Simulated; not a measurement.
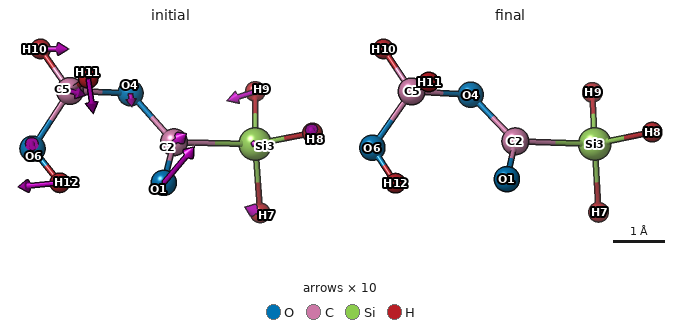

The structure of C2H6O3Si before (left) and after (right) a relaxation, at one scale. The purple arrows give the displacements, 10 times their true length.

A ball-and-stick model, seen at a tilt.

The start comes from PBE-D4/def2-SVP.

Level of theory: RKS PBE0-D4/def2-TZVP. Set-up: force threshold 0.005 eV/Å; at most 150 steps.

Question: What changed between the two?

Answer: Over 7 accepted moves (8 points after the start) the energy falls by 6.60 kJ/mol. The largest force component goes from 1 to 0.0038 eV/Å. The line search rejected the trial step at point 7 of the run, counted from 0. The largest move after the best rigid fit is that of O1, 0.11 Å. By element the largest moves are O 0.11 Å, H 0.10 Å, C 0.04 Å, Si 0.01 Å. Among the contacts that change: O4–C5 1.479 → 1.446 Å, O6–H12 0.984 → 0.965 Å, Si3–H7 1.500 → 1.482 Å, C5–H10 1.106 → 1.088 Å. The run took roughly 2.8 core-minutes on a shared host.

Hardware: 4 threads of Arm Neoverse V1. The machine was shared, and the program was a development build.
